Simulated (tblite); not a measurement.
## Geometry relaxation of C₈H₉O (part 2 of 2)

C₈H₉O, multiplicity 2; GFN2-xTB geometry optimisation, gas phase (tblite 0.8.0). It belongs to a series of runs on one base structure; here: H removed from sp2 C.

Geometry of the input (Å):
```
C  2.7961  -0.4268  0.5874
C  1.4918  -1.0653  0.2200
O  1.3823  -2.3213  0.2294
C  0.3023  -0.2865  -0.1457
C  0.3569  1.0487  -0.1484
C  -0.9505  1.6975  -0.5540
C  -2.0581  1.0684  0.2155
C  -2.0410  -0.2765  0.2439
C  -0.9537  -1.0090  -0.4845
H  2.9800  -0.4326  1.6743
H  3.6019  -0.8712  -0.0066
H  2.7200  0.6401  0.2904
H  -0.8473  2.7539  -0.2063
H  -1.0927  1.6387  -1.6312
H  -2.8296  1.6497  0.7313
H  -2.8317  -0.8390  0.7955
H  -0.9262  -2.0910  -0.2347
H  -1.1095  -0.8713  -1.5879
```

Trajectory as extended XYZ, continued:
```
18
Properties=species:S:1:pos:R:3:forces:R:3 step=50 energy=-697.89982
C     2.7765   -0.3334    0.3790    0.0190  -0.0020   0.0210
C     1.5573   -1.1692    0.0668    0.0800  -0.0170  -0.1060
O     1.5995   -2.3760   -0.0212   -0.0320  -0.0490   0.0440
C     0.3197   -0.3923   -0.0994    0.0330   0.0440   0.0190
C     0.3062    0.9152   -0.1733   -0.0130   0.0520   0.0490
C    -0.8184    1.8316   -0.2819   -0.0240   0.0520  -0.0240
C    -2.0987    1.0689   -0.0106    0.0280  -0.0030  -0.0120
C    -2.1538   -0.2504    0.0327   -0.0740   0.0500  -0.1050
C    -0.9928   -1.1610   -0.1924   -0.0140   0.0310   0.0240
H     2.8879   -0.2996    1.4617    0.0380  -0.0230   0.0240
H     3.6692   -0.7879   -0.0441   -0.0230   0.0050   0.0180
H     2.6390    0.6840    0.0198    0.0170  -0.0320  -0.0370
H    -0.7210    2.6647    0.4231   -0.0040  -0.0320   0.0110
H    -0.8491    2.2677   -1.2867   -0.0260   0.0340  -0.0300
H    -2.9738    1.6819    0.1454   -0.0370  -0.0080   0.0270
H    -3.0981   -0.7479    0.2016   -0.0590  -0.0090   0.0540
H    -0.9774   -1.9634    0.5485    0.0170  -0.0600  -0.0040
H    -1.0808   -1.6265   -1.1808    0.0720  -0.0320   0.0270
18
Properties=species:S:1:pos:R:3:forces:R:3 step=54 energy=-697.90519
C     2.7850   -0.3347    0.3609   -0.0040  -0.0300  -0.0200
C     1.5635   -1.1701    0.0505   -0.0400   0.0140   0.0530
O     1.6000   -2.3757   -0.0561    0.0100   0.0080   0.0120
C     0.3192   -0.3897   -0.0745   -0.0210   0.0140   0.0010
C     0.3032    0.9186   -0.1362   -0.0110  -0.0030  -0.0150
C    -0.8183    1.8386   -0.2573   -0.0010  -0.0240   0.0070
C    -2.1044    1.0701   -0.0345   -0.0330  -0.0320  -0.0190
C    -2.1683   -0.2493    0.0007    0.0420   0.0050  -0.0120
C    -0.9966   -1.1630   -0.1585    0.0380   0.0120  -0.0200
H     2.9009   -0.2817    1.4433   -0.0130  -0.0290  -0.0210
H     3.6745   -0.7981   -0.0553    0.0290  -0.0160  -0.0020
H     2.6507    0.6753   -0.0197    0.0210  -0.0200  -0.0070
H    -0.7361    2.6550    0.4667   -0.0230   0.0050   0.0330
H    -0.8235    2.2945   -1.2542   -0.0210   0.0190  -0.0130
H    -2.9865    1.6790    0.0913   -0.0560   0.0310   0.0040
H    -3.1207   -0.7459    0.1392    0.0130   0.0330   0.0230
H    -0.9980   -1.9437    0.6079    0.0190   0.0250   0.0200
H    -1.0537   -1.6730   -1.1260    0.0500  -0.0120  -0.0220
18
Properties=species:S:1:pos:R:3:forces:R:3 step=58 energy=-697.90856
C     2.7944   -0.3440    0.3389    0.0330   0.0160  -0.0030
C     1.5607   -1.1662    0.0477    0.0540   0.0210  -0.0120
O     1.5954   -2.3686   -0.0853   -0.0390  -0.0670   0.0240
C     0.3165   -0.3824   -0.0474    0.0120   0.0190   0.0060
C     0.2964    0.9258   -0.0995    0.0060   0.0220  -0.0220
C    -0.8253    1.8440   -0.2308   -0.0050   0.0370  -0.0050
C    -2.1152    1.0694   -0.0575    0.0090   0.0250  -0.0050
C    -2.1720   -0.2502   -0.0358   -0.0270   0.0030   0.0510
C    -0.9928   -1.1623   -0.1317   -0.0130  -0.0400  -0.0220
H     2.9125   -0.2729    1.4192   -0.0160  -0.0100   0.0130
H     3.6824   -0.8211   -0.0677   -0.0290  -0.0390  -0.0100
H     2.6742    0.6594   -0.0603    0.0120   0.0180  -0.0030
H    -0.7664    2.6518    0.5071   -0.0140  -0.0340   0.0110
H    -0.8090    2.3155   -1.2217   -0.0060   0.0110   0.0190
H    -3.0021    1.6781    0.0469   -0.0290  -0.0220  -0.0350
H    -3.1315   -0.7410    0.0708    0.0240  -0.0260   0.0070
H    -1.0136   -1.9088    0.6699    0.0160   0.0470  -0.0020
H    -1.0133   -1.7201   -1.0745    0.0110   0.0170  -0.0130
18
Properties=species:S:1:pos:R:3:forces:R:3 step=62 energy=-697.91098
C     2.7995   -0.3479    0.3360   -0.0230  -0.0280   0.0000
C     1.5628   -1.1659    0.0467   -0.0490  -0.0110   0.0050
O     1.5843   -2.3715   -0.0710    0.0030   0.0530   0.0190
C     0.3207   -0.3757   -0.0505   -0.0030   0.0140  -0.0450
C     0.2941    0.9322   -0.1073    0.0140   0.0060  -0.0120
C    -0.8318    1.8482   -0.2317    0.0110  -0.0270   0.0070
C    -2.1199    1.0711   -0.0614    0.0040  -0.0410   0.0030
C    -2.1707   -0.2490   -0.0357    0.0150  -0.0130  -0.0190
C    -0.9887   -1.1593   -0.1369    0.0220   0.0510   0.0380
H     2.9087   -0.2830    1.4182    0.0190   0.0140  -0.0090
H     3.6826   -0.8338   -0.0690    0.0030  -0.0180  -0.0030
H     2.6841    0.6568   -0.0632    0.0230  -0.0140   0.0120
H    -0.7742    2.6449    0.5163   -0.0060   0.0150   0.0130
H    -0.8184    2.3262   -1.2180    0.0020   0.0410  -0.0020
H    -3.0123    1.6727    0.0418   -0.0010  -0.0080  -0.0250
H    -3.1272   -0.7423    0.0772   -0.0010  -0.0440  -0.0010
H    -1.0046   -1.8940    0.6734    0.0050  -0.0280   0.0050
H    -0.9978   -1.7234   -1.0763   -0.0410   0.0380   0.0140
18
Properties=species:S:1:pos:R:3:forces:R:3 step=65 energy=-697.91354
C     2.8060   -0.3578    0.3254    0.0100  -0.0050   0.0060
C     1.5590   -1.1627    0.0449    0.0190   0.0120   0.0350
O     1.5694   -2.3684   -0.0699    0.0060   0.0150   0.0060
C     0.3235   -0.3651   -0.0440   -0.0140   0.0320  -0.0260
C     0.2941    0.9423   -0.1026   -0.0150   0.0490  -0.0030
C    -0.8374    1.8529   -0.2229   -0.0400   0.0200   0.0030
C    -2.1264    1.0692   -0.0761   -0.0120  -0.0200  -0.0220
C    -2.1715   -0.2502   -0.0449    0.0020  -0.0700  -0.0080
C    -0.9822   -1.1504   -0.1228   -0.0320  -0.0700   0.0090
H     2.9186   -0.2809    1.4068    0.0140  -0.0120  -0.0130
H     3.6819   -0.8615   -0.0762   -0.0190   0.0070   0.0090
H     2.7066    0.6465   -0.0794    0.0150  -0.0300  -0.0120
H    -0.7986    2.6366    0.5415    0.0300  -0.0060  -0.0020
H    -0.8154    2.3542   -1.1993   -0.0100  -0.0040   0.0380
H    -3.0274    1.6611    0.0058    0.0260   0.0290  -0.0200
H    -3.1238   -0.7576    0.0601    0.0380   0.0270  -0.0210
H    -1.0071   -1.8749    0.6985    0.0410  -0.0080  -0.0330
H    -0.9780   -1.7271   -1.0563   -0.0600   0.0340   0.0540
18
Properties=species:S:1:pos:R:3:forces:R:3 step=69 energy=-697.91645
C     2.8167   -0.3685    0.3071    0.0010   0.0160   0.0090
C     1.5575   -1.1546    0.0406   -0.0290   0.0050  -0.0220
O     1.5555   -2.3611   -0.0709   -0.0150   0.0270   0.0100
C     0.3249   -0.3478   -0.0416   -0.0090  -0.0530   0.0310
C     0.2889    0.9600   -0.0899   -0.0200  -0.0510   0.0000
C    -0.8503    1.8628   -0.1985    0.0030  -0.0060   0.0000
C    -2.1366    1.0626   -0.0982    0.0180   0.0580  -0.0100
C    -2.1735   -0.2576   -0.0670    0.0240   0.0370   0.0430
C    -0.9763   -1.1487   -0.0964   -0.0130   0.0300  -0.0180
H     2.9286   -0.2795    1.3865    0.0320   0.0050   0.0220
H     3.6801   -0.8966   -0.0874    0.0170  -0.0050   0.0040
H     2.7402    0.6300   -0.1127    0.0010   0.0090  -0.0220
H    -0.8203    2.6274    0.5873   -0.0230  -0.0500  -0.0170
H    -0.8130    2.3917   -1.1596   -0.0460  -0.0010   0.0300
H    -3.0422    1.6536   -0.0538    0.0360  -0.0190  -0.0240
H    -3.1256   -0.7699    0.0004    0.0180   0.0110  -0.0110
H    -0.9957   -1.8429    0.7513    0.0160   0.0100  -0.0480
H    -0.9676   -1.7545   -1.0089   -0.0120  -0.0210   0.0230
18
Properties=species:S:1:pos:R:3:forces:R:3 step=73 energy=-697.91842
C     2.8232   -0.3712    0.2975   -0.0030   0.0040  -0.0040
C     1.5566   -1.1508    0.0387    0.0110  -0.0130   0.0170
O     1.5487   -2.3566   -0.0780    0.0150  -0.0150   0.0050
C     0.3227   -0.3471   -0.0293    0.0120   0.0090  -0.0160
C     0.2831    0.9599   -0.0829    0.0220   0.0150  -0.0020
C    -0.8539    1.8654   -0.1861   -0.0040  -0.0030   0.0010
C    -2.1399    1.0646   -0.1178    0.0050   0.0000   0.0180
C    -2.1732   -0.2550   -0.0694   -0.0070  -0.0240  -0.0160
C    -0.9768   -1.1471   -0.0789   -0.0100  -0.0140  -0.0050
H     2.9422   -0.2717    1.3763    0.0000   0.0140  -0.0190
H     3.6828   -0.9105   -0.0929   -0.0160   0.0010   0.0030
H     2.7549    0.6222   -0.1370   -0.0020   0.0000   0.0060
H    -0.8335    2.6089    0.6191   -0.0140  -0.0230   0.0010
H    -0.8108    2.4195   -1.1319   -0.0200  -0.0040   0.0120
H    -3.0495    1.6500   -0.1059    0.0280   0.0050  -0.0090
H    -3.1245   -0.7716   -0.0265    0.0070   0.0240   0.0050
H    -0.9932   -1.8336    0.7742   -0.0250   0.0160  -0.0030
H    -0.9676   -1.7690   -0.9810   -0.0010   0.0080   0.0060
18
Properties=species:S:1:pos:R:3:forces:R:3 step=77 energy=-697.91922
C     2.8268   -0.3727    0.2874    0.0010  -0.0020   0.0000
C     1.5576   -1.1512    0.0383   -0.0070   0.0190  -0.0250
O     1.5492   -2.3563   -0.0856    0.0080   0.0050   0.0230
C     0.3237   -0.3450   -0.0227   -0.0130  -0.0170   0.0000
C     0.2841    0.9625   -0.0738   -0.0120  -0.0190  -0.0140
C    -0.8559    1.8659   -0.1729    0.0080  -0.0030   0.0040
C    -2.1405    1.0631   -0.1283    0.0010   0.0020  -0.0220
C    -2.1743   -0.2562   -0.0814    0.0030   0.0020  -0.0020
C    -0.9773   -1.1474   -0.0654   -0.0020   0.0030  -0.0060
H     2.9510   -0.2605    1.3635   -0.0090   0.0080   0.0140
H     3.6815   -0.9217   -0.0984    0.0080  -0.0010  -0.0100
H     2.7652    0.6171   -0.1561   -0.0170  -0.0060  -0.0080
H    -0.8470    2.5936    0.6462    0.0050  -0.0010   0.0070
H    -0.8116    2.4375   -1.1083    0.0050  -0.0100   0.0190
H    -3.0493    1.6494   -0.1444    0.0190  -0.0030   0.0120
H    -3.1284   -0.7675   -0.0547    0.0060  -0.0160  -0.0010
H    -1.0015   -1.8179    0.8002   -0.0120   0.0220  -0.0020
H    -0.9621   -1.7867   -0.9553    0.0090   0.0170   0.0100
18
Properties=species:S:1:pos:R:3:forces:R:3 step=81 energy=-697.91986
C     2.8278   -0.3711    0.2802   -0.0070   0.0090  -0.0030
C     1.5590   -1.1511    0.0328    0.0000  -0.0210   0.0250
O     1.5551   -2.3571   -0.0843   -0.0140   0.0000   0.0020
C     0.3223   -0.3489   -0.0237    0.0090   0.0070  -0.0050
C     0.2838    0.9583   -0.0760    0.0050   0.0170   0.0060
C    -0.8539    1.8650   -0.1624   -0.0150   0.0070  -0.0050
C    -2.1392    1.0623   -0.1389    0.0000   0.0150   0.0050
C    -2.1761   -0.2566   -0.0896    0.0020  -0.0070  -0.0050
C    -0.9795   -1.1487   -0.0572   -0.0140  -0.0050   0.0030
H     2.9507   -0.2510    1.3565   -0.0110  -0.0040  -0.0180
H     3.6826   -0.9234   -0.1028   -0.0080   0.0200   0.0050
H     2.7637    0.6156   -0.1694   -0.0010   0.0000  -0.0100
H    -0.8480    2.5797    0.6697    0.0080  -0.0340  -0.0170
H    -0.8095    2.4525   -1.0874    0.0220   0.0020   0.0100
H    -3.0458    1.6505   -0.1693   -0.0010   0.0010   0.0140
H    -3.1326   -0.7655   -0.0719    0.0360  -0.0120  -0.0100
H    -1.0087   -1.8040    0.8198   -0.0080   0.0040  -0.0070
H    -0.9604   -1.8001   -0.9378   -0.0030   0.0020   0.0120
18
Properties=species:S:1:pos:R:3:forces:R:3 step=85 energy=-697.92102
C     2.8324   -0.3711    0.2538   -0.0120   0.0030  -0.0160
C     1.5596   -1.1521    0.0289   -0.0080   0.0190  -0.0190
O     1.5553   -2.3570   -0.0944   -0.0220  -0.0260   0.0110
C     0.3212   -0.3497   -0.0072   -0.0020  -0.0080   0.0250
C     0.2815    0.9577   -0.0574    0.0120  -0.0130   0.0170
C    -0.8565    1.8651   -0.1306    0.0180  -0.0110  -0.0210
C    -2.1405    1.0623   -0.1725   -0.0130   0.0040   0.0290
C    -2.1772   -0.2565   -0.1199    0.0110  -0.0220   0.0010
C    -0.9835   -1.1480   -0.0228    0.0160  -0.0060  -0.0230
H     2.9567   -0.2233    1.3257   -0.0010   0.0050   0.0000
H     3.6845   -0.9344   -0.1186   -0.0080  -0.0010   0.0120
H     2.7742    0.6029   -0.2229   -0.0210   0.0130  -0.0020
H    -0.8679    2.5385    0.7341   -0.0010   0.0000  -0.0020
H    -0.7896    2.4932   -1.0263    0.0070   0.0170   0.0020
H    -3.0447    1.6513   -0.2454    0.0050  -0.0150  -0.0020
H    -3.1294   -0.7722   -0.1464    0.0080   0.0100  -0.0100
H    -1.0372   -1.7623    0.8840    0.0190   0.0290  -0.0440
H    -0.9477   -1.8380   -0.8737   -0.0070   0.0010   0.0400
18
Properties=species:S:1:pos:R:3:forces:R:3 step=88 energy=-697.92175
C     2.8316   -0.3681    0.2383   -0.0080  -0.0160  -0.0030
C     1.5594   -1.1537    0.0247   -0.0100  -0.0020  -0.0130
O     1.5546   -2.3597   -0.0907   -0.0050   0.0020   0.0070
C     0.3211   -0.3523   -0.0042   -0.0110   0.0040   0.0080
C     0.2826    0.9552   -0.0520    0.0040  -0.0060   0.0080
C    -0.8554    1.8629   -0.1146    0.0170  -0.0070   0.0060
C    -2.1397    1.0621   -0.1836    0.0240  -0.0180  -0.0090
C    -2.1768   -0.2570   -0.1369    0.0080  -0.0070   0.0040
C    -0.9850   -1.1475   -0.0098    0.0050  -0.0030  -0.0040
H     2.9544   -0.2098    1.3092   -0.0030   0.0230  -0.0070
H     3.6849   -0.9357   -0.1240   -0.0040  -0.0010  -0.0050
H     2.7738    0.6007   -0.2505   -0.0230  -0.0130   0.0140
H    -0.8726    2.5131    0.7670   -0.0040   0.0200   0.0150
H    -0.7816    2.5150   -0.9917    0.0010   0.0110  -0.0130
H    -3.0400    1.6522   -0.2802   -0.0170  -0.0090   0.0030
H    -3.1274   -0.7737   -0.1880    0.0080   0.0110  -0.0040
H    -1.0466   -1.7348    0.9135    0.0160   0.0100  -0.0200
H    -0.9459   -1.8627   -0.8382    0.0020   0.0000   0.0130
18
Properties=species:S:1:pos:R:3:forces:R:3 step=92 energy=-697.92220
C     2.8295   -0.3682    0.2289    0.0000   0.0030   0.0040
C     1.5576   -1.1552    0.0222    0.0000  -0.0040   0.0070
O     1.5528   -2.3613   -0.0912   -0.0070  -0.0040  -0.0010
C     0.3198   -0.3534    0.0005    0.0070  -0.0020  -0.0100
C     0.2839    0.9542   -0.0438   -0.0030   0.0070   0.0020
C    -0.8529    1.8634   -0.1035   -0.0120   0.0110   0.0050
C    -2.1361    1.0611   -0.1921   -0.0070   0.0200   0.0020
C    -2.1744   -0.2582   -0.1496    0.0040  -0.0030  -0.0010
C    -0.9853   -1.1480   -0.0017   -0.0030  -0.0020   0.0010
H     2.9521   -0.1971    1.2976    0.0010   0.0040   0.0030
H     3.6835   -0.9369   -0.1295   -0.0020  -0.0030  -0.0030
H     2.7692    0.5969   -0.2661   -0.0190  -0.0040  -0.0080
H    -0.8771    2.5035    0.7866   -0.0030   0.0000  -0.0130
H    -0.7746    2.5269   -0.9732    0.0030  -0.0140   0.0190
H    -3.0376    1.6503   -0.2955    0.0200  -0.0190  -0.0090
H    -3.1242   -0.7742   -0.2188    0.0060   0.0110   0.0040
H    -1.0533   -1.7169    0.9319    0.0100  -0.0050   0.0030
H    -0.9416   -1.8805   -0.8141    0.0060   0.0070  -0.0040
18
Properties=species:S:1:pos:R:3:forces:R:3 step=96 energy=-697.92252
C     2.8299   -0.3694    0.2180   -0.0060   0.0040   0.0000
C     1.5570   -1.1576    0.0220   -0.0040   0.0030  -0.0010
O     1.5497   -2.3636   -0.0923   -0.0020   0.0050   0.0040
C     0.3204   -0.3534    0.0068   -0.0050   0.0010   0.0030
C     0.2835    0.9545   -0.0334    0.0020  -0.0020   0.0080
C    -0.8542    1.8636   -0.0885    0.0080  -0.0040  -0.0020
C    -2.1342    1.0613   -0.2046    0.0070  -0.0100   0.0010
C    -2.1719   -0.2580   -0.1605    0.0030  -0.0020   0.0010
C    -0.9856   -1.1469    0.0113    0.0020  -0.0030   0.0000
H     2.9546   -0.1818    1.2836    0.0020  -0.0080   0.0010
H     3.6834   -0.9417   -0.1365   -0.0100   0.0050   0.0040
H     2.7641    0.5888   -0.2894   -0.0010  -0.0010  -0.0120
H    -0.8883    2.4886    0.8112    0.0010   0.0050   0.0060
H    -0.7665    2.5415   -0.9451   -0.0020   0.0010  -0.0030
H    -3.0345    1.6459   -0.3311    0.0030   0.0110  -0.0050
H    -3.1203   -0.7724   -0.2484   -0.0060  -0.0090   0.0030
H    -1.0589   -1.7006    0.9538    0.0020   0.0020   0.0010
H    -0.9369   -1.8924   -0.7886    0.0060   0.0020  -0.0070
18
Properties=species:S:1:pos:R:3:forces:R:3 step=100 energy=-697.92262
C     2.8290   -0.3694    0.2141    0.0020   0.0000  -0.0040
C     1.5557   -1.1572    0.0225   -0.0010   0.0020   0.0030
O     1.5478   -2.3631   -0.0927   -0.0030  -0.0020   0.0040
C     0.3197   -0.3528    0.0112    0.0020   0.0010   0.0040
C     0.2836    0.9552   -0.0264    0.0010   0.0010   0.0020
C    -0.8543    1.8635   -0.0833   -0.0020   0.0020   0.0060
C    -2.1331    1.0603   -0.2091   -0.0020   0.0010  -0.0010
C    -2.1712   -0.2589   -0.1646   -0.0040   0.0020   0.0000
C    -0.9854   -1.1466    0.0157    0.0000   0.0020  -0.0010
H     2.9570   -0.1779    1.2788   -0.0060   0.0040  -0.0040
H     3.6810   -0.9444   -0.1387    0.0030  -0.0030  -0.0040
H     2.7635    0.5853   -0.3000    0.0010   0.0040   0.0030
H    -0.8938    2.4851    0.8189    0.0020   0.0000   0.0020
H    -0.7636    2.5455   -0.9362    0.0010   0.0000  -0.0050
H    -3.0319    1.6461   -0.3436    0.0060   0.0010  -0.0020
H    -3.1186   -0.7745   -0.2585   -0.0010  -0.0010   0.0010
H    -1.0615   -1.6947    0.9611    0.0010  -0.0060  -0.0010
H    -0.9326   -1.8952   -0.7810    0.0010  -0.0050  -0.0030
```

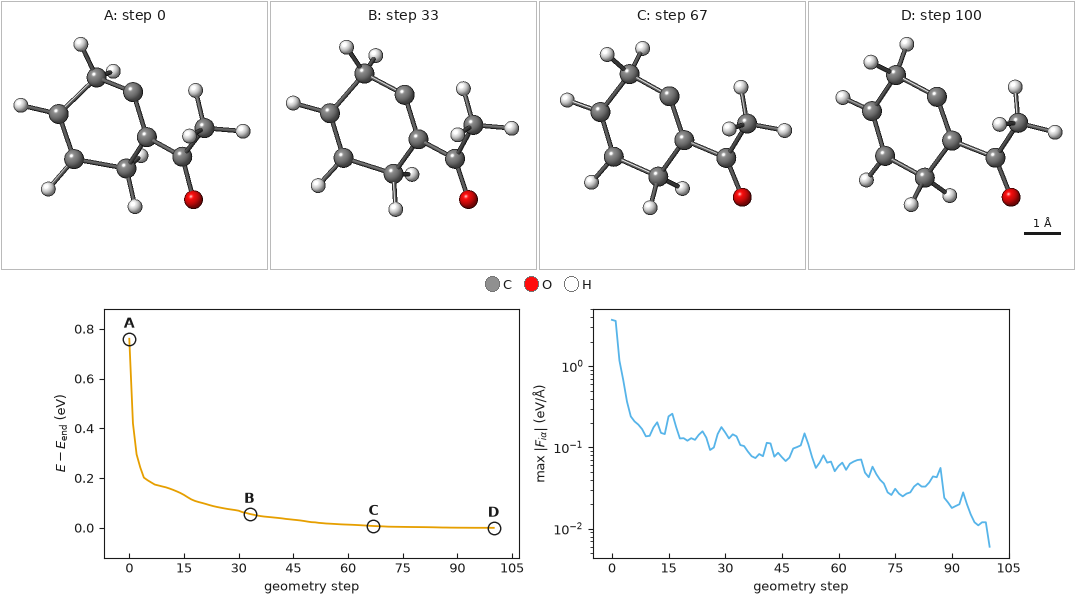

Fig. 1: Frames of the relaxation (ball-and-stick view, seen at a tilt) above the curves, on which the letters mark them (steps are counted from 0).

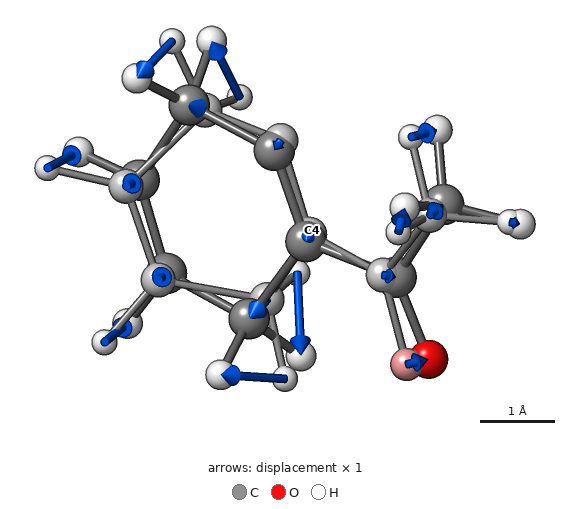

Fig. 2: Start (faint) and end (solid) with the displacements as blue arrows, at true length (ball-and-stick view, seen at a tilt). The two geometries are laid on each other by the best rigid fit. Over 100 geometry steps the energy falls by 0.760 eV. Largest force component: 3.7 eV/Å at the start, 0.006 eV/Å at the end. H18 moves most after the best rigid fit: 1.32 Å. Largest moves by element: H 1.32 Å, C 0.52 Å, O 0.34 Å. Among the contacts that change: C5–C6 1.515 → 1.457 Å, C2–O3 1.261 → 1.211 Å, C4–C9 1.488 → 1.528 Å, C8–H16 1.116 → 1.083 Å. Among the angles that change: C4–C5–C6 113.2° → 130.2°, C6–C7–C8 115.1° → 123.4°, C6–C7–H15 122.9° → 115.1°. (Atoms are counted from 1 in the order of the input.)

The GFN2-xTB geometry optimisation behind this (18 atoms in its input) took 0.57 s of wall time on one thread of Arm Neoverse V2, with a peak memory of 0.18 GiB. The host was shared with other jobs, which can slow a run.
